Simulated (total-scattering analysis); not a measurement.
# Partial pair functions of glassy 18ZrO₂–82SiO₂ (mol %)

Glassy 18ZrO₂–82SiO₂ (mol %) at 300 K, in a periodic box of 66 atoms; ab initio molecular dynamics, DFT, PBE, plane waves, PAW, Langevin thermostat, no spin, fixed volume, run in the unnamed code. The density is 2.67 g/cm³, the mean pressure 2.9 GPa. All curves are averages over 1.7 ps. That is long enough for bond lengths and angles, too short for slow changes of the network. How it was made: atoms packed at random with minimum distances, then run at 3200, 1980 and 1060 K in turn at this level with a cheaper basis. In so few picoseconds a glass can't settle as a real one does; its structure stays closer to the melt's.

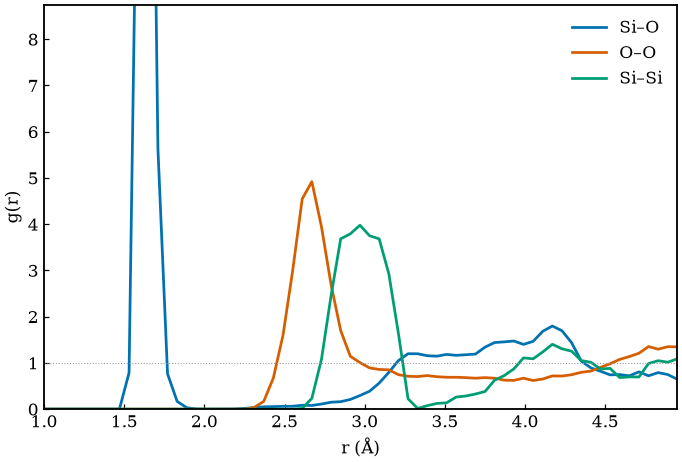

The first peak of Si–O runs out of the frame, up to g = 22. The Si–O curve has its first peak at 1.63 Å and its first minimum at 2.08 Å. Counting up to there gives 4.00 O atoms around each Si. The count from the other side follows from the composition: 4.00 × 0.273/0.667 = 1.64 Si around each O. Between this shell and the next g(r) falls to zero, so the count doesn't depend on the exact end. Pairs with Zr aren't drawn. O–O and Si–Si pairs mostly aren't bonded: their first peaks are distances between second neighbours. Where g is still large at the end of a shell, the count depends much on where that end is set.

| pair a–b | first peak (Å) | end of the first shell (Å) | g there | b around a | a around b |
| --- | --- | --- | --- | --- | --- |
| Si–O | 1.63 | 2.08 | 0.00 | 4.00 | 1.64 |
| O–O | 2.65 | 3.90 | 0.64 | 10.33 | 10.33 |
| Si–Si | 2.98 | 3.40 | 0.10 | 3.23 | 3.23 |

Unless a measurement is named, the values are calculated.

Cost of the run (unnamed code, dynamics of 1500 steps, PBE, Zr2Si9O22, 66 atoms, k-mesh 1×1×1, cutoff 420 eV): 6.2 min of wall time on 1 × NVIDIA GB200 (shared by up to 3 runs) with 16 threads of Arm Neoverse V2, shared host.
